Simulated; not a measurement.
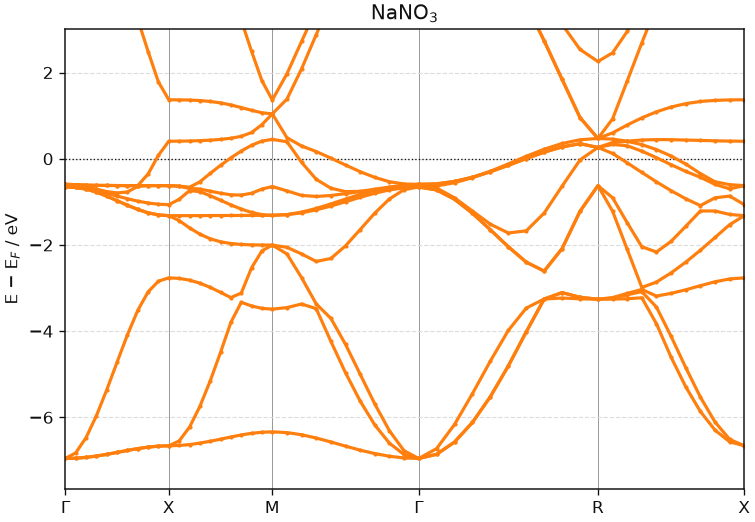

Band structure. Energies are counted from the Fermi level.

> Which Bravais lattice do the labels of the path belong to?

A simple cubic lattice: the path Γ–X–M–Γ–R–X runs through the special points of its Brillouin zone.

System: NaNO3, space group Pm-3m, 5 atoms in the cell, a structure borrowed from another compound.

```xyz
5
Lattice="3.6822 0.0000 0.0000 0.0000 3.6822 0.0000 0.0000 0.0000 3.6822" Properties=species:S:1:pos:R:3 pbc="T T T"
N     1.8411    1.8411    1.8411
Na    0.0000    0.0000    0.0000
O     1.8411    1.8411    0.0000
O     0.0000    1.8411    1.8411
O     1.8411    0.0000    1.8411
```

Computed with an electronic-structure code: DFT with r2SCAN, PAW plane waves, no spin polarisation, 9×9×9 k mesh, 500 eV cutoff.

> Is there a gap at the Fermi level?

A metal: 4 bands cross the Fermi level along this path.

> Which levels at M lie nearest to the Fermi level?

At M the nearest levels lie 0.64 eV below and 0.45 eV above the Fermi level.

The structure was built from a prototype or by substitution, so it need not be a known phase. The cell is at −13 GPa in this functional.

The run behind this (5 atoms in its input) took 50 s of wall time on one thread (processor not recorded). The program was a development build.
